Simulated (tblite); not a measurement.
# Run report: C5H11NO2Si2, geometry relaxation (part 3 of 3)

Continued. System: C5H11NO2Si2, SMILES C[SiH2]N([SiH3])CC#CC(=O)O. Method: GFN2-xTB geometry optimisation, gas phase (tblite 0.8.0). It belongs to a series of runs on one base structure; here: H on Si replaced by CH3.

Geometry of the input (Å):
```
C  -2.3665  -1.0310  -0.7160
Si -1.3060  -0.2123  0.5671
N  -0.4009  1.1007  -0.2370
Si -1.4099  2.5884  -0.3211
C  0.8208  1.2762  0.5082
C  1.5431  -0.0116  0.4346
C  2.1482  -1.0541  0.3627
C  2.8555  -2.3100  0.2668
O  2.2614  -3.4258  0.1923
O  4.2449  -2.2231  0.2504
H  -3.4068  -0.6068  -0.6650
H  -1.8860  -0.8385  -1.6940
H  -2.4356  -2.1312  -0.4854
H  -2.0969  0.4366  1.6418
H  -0.3560  -1.1695  1.1904
H  -2.8137  2.3166  -0.6368
H  -1.3454  3.2993  0.9729
H  -0.9030  3.4974  -1.3676
H  1.4172  2.1209  0.1084
H  0.5849  1.4126  1.5999
H  4.8416  -3.0179  0.1815
```

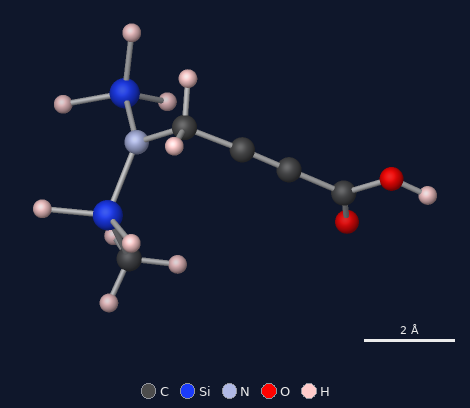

*The geometry at step 242 of the log (ball-and-stick view, seen at a tilt).*

### Trajectory as extended XYZ, continued
```
21
Properties=species:S:1:pos:R:3:forces:R:3 step=204 energy=-838.52251
C    -2.3850   -1.1079   -0.4498    0.0070   0.0010  -0.0160
Si   -1.8856   -0.0938    1.0674   -0.0050   0.0180  -0.0020
N    -0.7030    1.1239    0.6491    0.0150  -0.0120   0.0050
Si   -0.8253    2.1381   -0.7549   -0.0140  -0.0060   0.0010
C     0.5866    1.0810    1.3101    0.0190   0.0010   0.0020
C     1.4838    0.1233    0.7012    0.0050   0.0080   0.0120
C     2.1663   -0.6987    0.1455    0.0110  -0.0320  -0.0130
C     2.9645   -1.6902   -0.5176    0.0210  -0.0070   0.0010
O     2.6411   -2.2793   -1.5163   -0.0130   0.0110   0.0130
O     4.1318   -1.8954    0.1136   -0.0100  -0.0050   0.0030
H    -2.8123   -0.4682   -1.2172    0.0050  -0.0150   0.0060
H    -1.5274   -1.6150   -0.8851   -0.0160   0.0010   0.0090
H    -3.1254   -1.8605   -0.1966    0.0140   0.0030   0.0040
H    -3.0377    0.6249    1.6322    0.0040  -0.0200  -0.0050
H    -1.2621   -0.9405    2.0910   -0.0150   0.0020   0.0000
H    -2.2558    2.2965   -0.9979    0.0170   0.0190  -0.0020
H    -0.1848    3.4047   -0.3819   -0.0080   0.0090  -0.0100
H    -0.1435    1.5700   -1.9226   -0.0010   0.0010   0.0110
H     1.0607    2.0686    1.2681   -0.0150  -0.0020  -0.0010
H     0.4591    0.8122    2.3645   -0.0030   0.0060  -0.0090
H     4.6451   -2.5770   -0.3486   -0.0210   0.0210  -0.0110
21
Properties=species:S:1:pos:R:3:forces:R:3 step=216 energy=-838.52430
C    -2.3404   -1.1271   -0.4463   -0.0060  -0.0030  -0.0200
Si   -1.9033   -0.0765    1.0655    0.0220  -0.0180  -0.0130
N    -0.7076    1.1340    0.6648    0.0030   0.0060   0.0050
Si   -0.8225    2.1380   -0.7476   -0.0010  -0.0030   0.0010
C     0.5816    1.0764    1.3254   -0.0040  -0.0030  -0.0090
C     1.4782    0.1256    0.7051   -0.0010  -0.0240  -0.0010
C     2.1488   -0.7015    0.1421   -0.0040   0.0160   0.0190
C     2.9462   -1.6873   -0.5291   -0.0190   0.0140  -0.0050
O     2.6126   -2.2795   -1.5227    0.0060  -0.0070   0.0020
O     4.1228   -1.8804    0.0866   -0.0010   0.0020  -0.0040
H    -2.7178   -0.5027   -1.2513   -0.0050   0.0000  -0.0010
H    -1.4740   -1.6613   -0.8275    0.0050   0.0010   0.0190
H    -3.1062   -1.8592   -0.2100    0.0060  -0.0090   0.0060
H    -3.0802    0.6434    1.5676   -0.0160   0.0160  -0.0020
H    -1.3219   -0.8949    2.1353    0.0010  -0.0020   0.0040
H    -2.2489    2.3806   -0.9397    0.0050  -0.0010  -0.0110
H    -0.1032    3.3748   -0.4235   -0.0010   0.0010   0.0070
H    -0.2150    1.5124   -1.9265   -0.0040   0.0110  -0.0010
H     1.0545    2.0644    1.3005    0.0070   0.0060   0.0010
H     0.4504    0.7890    2.3737    0.0010   0.0090   0.0140
H     4.6372   -2.5513   -0.3882    0.0070  -0.0120  -0.0110
21
Properties=species:S:1:pos:R:3:forces:R:3 step=229 energy=-838.52637
C    -2.2666   -1.1767   -0.4441   -0.0050   0.0000  -0.0030
Si   -1.9201   -0.0571    1.0412   -0.0060   0.0090   0.0100
N    -0.7129    1.1541    0.6785    0.0070   0.0110  -0.0150
Si   -0.8260    2.1685   -0.7265    0.0150   0.0140  -0.0160
C     0.5724    1.0765    1.3444    0.0100  -0.0040   0.0000
C     1.4597    0.1116    0.7321   -0.0150   0.0050  -0.0090
C     2.1323   -0.7122    0.1668    0.0060  -0.0170   0.0040
C     2.9094   -1.6999   -0.5250    0.0010   0.0010  -0.0090
O     2.5302   -2.3152   -1.4882   -0.0060   0.0000   0.0040
O     4.1227   -1.8665    0.0239   -0.0130   0.0090  -0.0150
H    -2.5854   -0.5914   -1.3020    0.0070  -0.0010  -0.0070
H    -1.3817   -1.7359   -0.7367   -0.0030   0.0000  -0.0040
H    -3.0544   -1.8895   -0.2207    0.0150  -0.0130  -0.0020
H    -3.1263    0.6830    1.4332   -0.0040  -0.0050   0.0020
H    -1.3978   -0.8289    2.1732    0.0000   0.0020   0.0220
H    -2.2389    2.5104   -0.8590   -0.0050  -0.0090   0.0020
H    -0.0085    3.3499   -0.4305   -0.0080  -0.0050   0.0010
H    -0.3284    1.5170   -1.9430    0.0120   0.0060   0.0160
H     1.0614    2.0570    1.3173   -0.0020  -0.0050   0.0070
H     0.4312    0.7967    2.3942   -0.0020   0.0020  -0.0020
H     4.6189   -2.5343   -0.4751   -0.0040   0.0000   0.0120
21
Properties=species:S:1:pos:R:3:forces:R:3 step=242 energy=-838.52878
C    -2.2122   -1.2030   -0.4491    0.0250   0.0110   0.0180
Si   -1.9146   -0.0538    1.0269    0.0370  -0.0140   0.0080
N    -0.7170    1.1710    0.6721    0.0090  -0.0050   0.0060
Si   -0.8379    2.2180   -0.7078   -0.0320  -0.0170   0.0160
C     0.5729    1.0824    1.3291   -0.0120   0.0350  -0.0030
C     1.4375    0.0890    0.7328   -0.0030  -0.0100   0.0060
C     2.1025   -0.7545    0.1885    0.0080   0.0130  -0.0220
C     2.8714   -1.7450   -0.5070    0.0050  -0.0270  -0.0310
O     2.4595   -2.4052   -1.4264    0.0140  -0.0020   0.0280
O     4.1176   -1.8525   -0.0206   -0.0260  -0.0140   0.0020
H    -2.5303   -0.6367   -1.3203    0.0230   0.0010   0.0000
H    -1.3157   -1.7561   -0.7219   -0.0320   0.0350   0.0170
H    -2.9932   -1.9215   -0.2237   -0.0020  -0.0460  -0.0020
H    -3.1419    0.6675    1.3812   -0.0180   0.0180  -0.0050
H    -1.4081   -0.7851    2.1960   -0.0090   0.0060  -0.0330
H    -2.2594    2.5251   -0.8383    0.0110  -0.0070  -0.0140
H    -0.0542    3.4098   -0.3684    0.0040   0.0090  -0.0060
H    -0.3105    1.6117   -1.9349    0.0090   0.0060   0.0100
H     1.0824    2.0506    1.2694   -0.0050   0.0120   0.0220
H     0.4354    0.8369    2.3882    0.0050  -0.0170  -0.0120
H     4.6069   -2.5317   -0.5112   -0.0110   0.0120  -0.0060
21
Properties=species:S:1:pos:R:3:forces:R:3 step=255 energy=-838.54561
C    -1.9302   -1.3292   -0.3800    0.0860   0.0090  -0.0530
Si   -1.9552   -0.0062    0.9776    0.0780   0.0220  -0.0690
N    -0.7534    1.2412    0.7137    0.0410   0.0530  -0.0140
Si   -0.7821    2.3066   -0.6573   -0.0240  -0.0730  -0.0640
C     0.5239    1.1012    1.3867   -0.0130   0.0190  -0.0040
C     1.3625    0.1077    0.7539    0.0020  -0.0080   0.0270
C     1.9791   -0.7389    0.1593    0.0000  -0.0230   0.0330
C     2.6584   -1.7934   -0.5349    0.0180  -0.0130  -0.0500
O     2.1146   -2.5944   -1.2522   -0.0020   0.0190   0.0160
O     3.9791   -1.7940   -0.2994   -0.0220   0.0010  -0.0160
H    -2.2197   -0.8985   -1.3379   -0.0140  -0.0390   0.0760
H    -0.9381   -1.7568   -0.5107    0.0020   0.0190   0.0310
H    -2.6094   -2.1465   -0.1596   -0.0390   0.0220  -0.0060
H    -3.2294    0.7090    0.9820   -0.0830   0.0210   0.0250
H    -1.6523   -0.5559    2.3051   -0.0070  -0.0100  -0.0190
H    -2.1950    2.5636   -0.9079    0.0050   0.0150  -0.0170
H    -0.0529    3.5159   -0.2659   -0.0070   0.0170   0.0550
H    -0.1193    1.7356   -1.8386   -0.0300  -0.0030   0.0300
H     1.0556    2.0607    1.3853   -0.0400  -0.0340   0.0080
H     0.3555    0.8047    2.4287    0.0490  -0.0150  -0.0090
H     4.3993   -2.5154   -0.7938   -0.0010   0.0020   0.0190
21
Properties=species:S:1:pos:R:3:forces:R:3 step=267 energy=-838.55134
C    -1.8515   -1.3569   -0.3542    0.0020  -0.0050  -0.0110
Si   -1.9568    0.0099    0.9535    0.0020   0.0060  -0.0110
N    -0.7567    1.2621    0.7160   -0.0010   0.0010  -0.0020
Si   -0.7606    2.3215   -0.6594    0.0040   0.0110   0.0170
C     0.5103    1.1096    1.4056   -0.0130   0.0000   0.0000
C     1.3463    0.1127    0.7747   -0.0050   0.0070  -0.0030
C     1.9440   -0.7442    0.1755    0.0120  -0.0100  -0.0040
C     2.5962   -1.7999   -0.5434   -0.0050  -0.0150  -0.0080
O     2.0184   -2.6197   -1.2114    0.0210   0.0220   0.0130
O     3.9278   -1.7770   -0.3897   -0.0100  -0.0070  -0.0100
H    -2.0921   -0.9671   -1.3403    0.0060   0.0010   0.0110
H    -0.8551   -1.7894   -0.4105   -0.0120   0.0110   0.0110
H    -2.5496   -2.1605   -0.1403   -0.0020  -0.0060  -0.0010
H    -3.2471    0.7037    0.9065    0.0120  -0.0080  -0.0060
H    -1.7012   -0.5139    2.3013   -0.0030   0.0010   0.0050
H    -2.1628    2.5412   -0.9899   -0.0050  -0.0010   0.0030
H    -0.1001    3.5531   -0.2107   -0.0020  -0.0080  -0.0010
H    -0.0252    1.7687   -1.8023    0.0030  -0.0030  -0.0040
H     1.0432    2.0663    1.4223    0.0010  -0.0010  -0.0090
H     0.3322    0.7999    2.4418    0.0020   0.0010   0.0060
H     4.3313   -2.5032   -0.8908   -0.0070   0.0010   0.0050
21
Properties=species:S:1:pos:R:3:forces:R:3 step=280 energy=-838.55220
C    -1.8006   -1.3819   -0.3413   -0.0070   0.0000   0.0030
Si   -1.9594    0.0108    0.9329    0.0010   0.0070   0.0010
N    -0.7643    1.2708    0.7140    0.0040   0.0030  -0.0010
Si   -0.7706    2.3555   -0.6411    0.0010  -0.0020  -0.0060
C     0.5031    1.1106    1.4008    0.0030  -0.0050  -0.0010
C     1.3338    0.1095    0.7687    0.0020  -0.0030  -0.0030
C     1.9335   -0.7493    0.1740   -0.0020   0.0030   0.0000
C     2.5746   -1.8155   -0.5396   -0.0010   0.0020  -0.0020
O     1.9842   -2.6597   -1.1644   -0.0040   0.0010   0.0000
O     3.9100   -1.7737   -0.4359    0.0030   0.0000   0.0070
H    -1.9788   -1.0073   -1.3461    0.0020  -0.0010   0.0020
H    -0.8097   -1.8286   -0.3324    0.0040  -0.0010   0.0000
H    -2.5215   -2.1715   -0.1522   -0.0020  -0.0030  -0.0030
H    -3.2509    0.6927    0.8235    0.0000  -0.0010  -0.0010
H    -1.7463   -0.4811    2.3005   -0.0010   0.0000   0.0000
H    -2.1732    2.5944   -0.9567    0.0010  -0.0010   0.0030
H    -0.0932    3.5709   -0.1758   -0.0020   0.0030   0.0010
H    -0.0491    1.8161   -1.8001   -0.0010   0.0020   0.0000
H     1.0412    2.0644    1.4158    0.0000  -0.0020   0.0000
H     0.3263    0.8016    2.4378   -0.0030  -0.0010   0.0000
H     4.3020   -2.5117   -0.9283    0.0020   0.0010  -0.0020
```

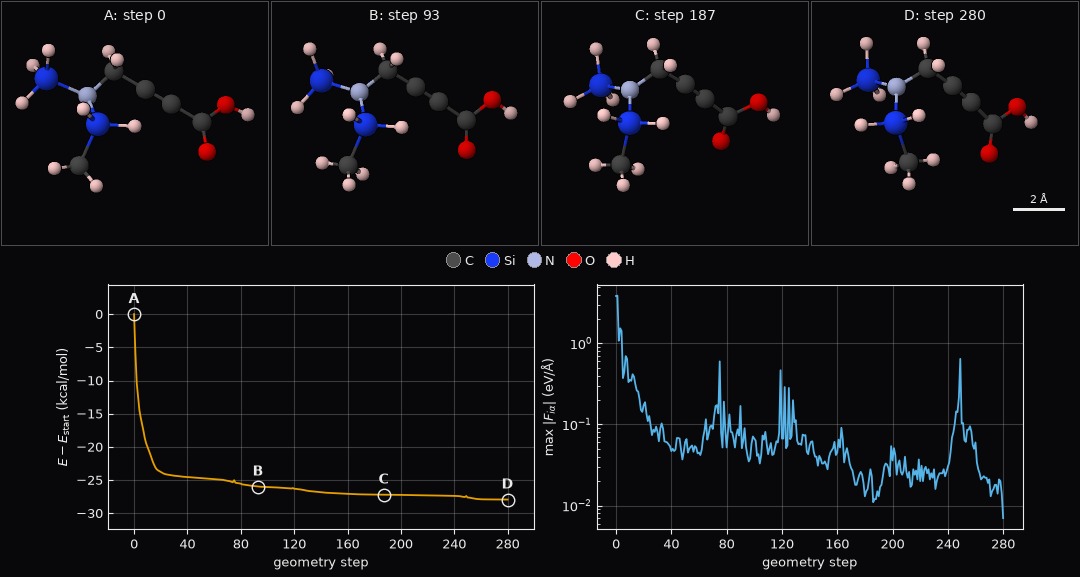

*Frames of the relaxation (ball-and-stick view, seen at a tilt) above the curves, on which the letters mark them (steps are counted from 0).*

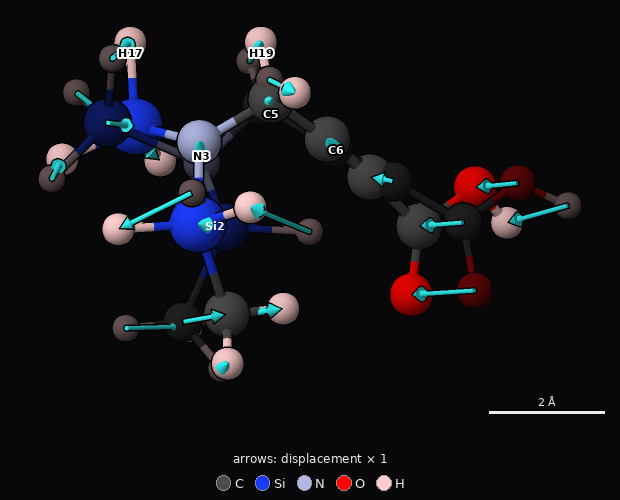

*Start (faint) and end (solid) with the displacements as teal arrows, at true length (ball-and-stick view, seen at a tilt). The two geometries are laid on each other by the best rigid fit.*

After 280 geometry steps the energy has fallen by 27.9 kcal/mol. The largest force component goes from 3.8 to 0.007 eV/Å. H12 moves most after the best rigid fit: 2.03 Å. By element the largest moves are H 2.03 Å, O 1.53 Å, N 1.01 Å, C 0.96 Å, Si 0.79 Å. Distances before and after: N3–Si4 1.800 → 1.736 Å, C8–O9 1.266 → 1.205 Å, C8–O10 1.392 → 1.340 Å, C1–H13 1.126 → 1.086 Å. Among the angles that change: C8–O10–H21 123.3° → 109.9°, Si2–N3–Si4 110.2° → 123.0°, Si2–N3–C5 106.6° → 117.3°. (Atoms are counted from 1 in the order of the input.)

### Key numbers

| quantity | value |
| --- | --- |
| outcome | converged |
| total energy | −838.5522 eV |
| wall time | 5.2 s |
| peak memory | 0.18 GiB |

Hardware: one thread of Arm Neoverse N1. The host was shared with other jobs.
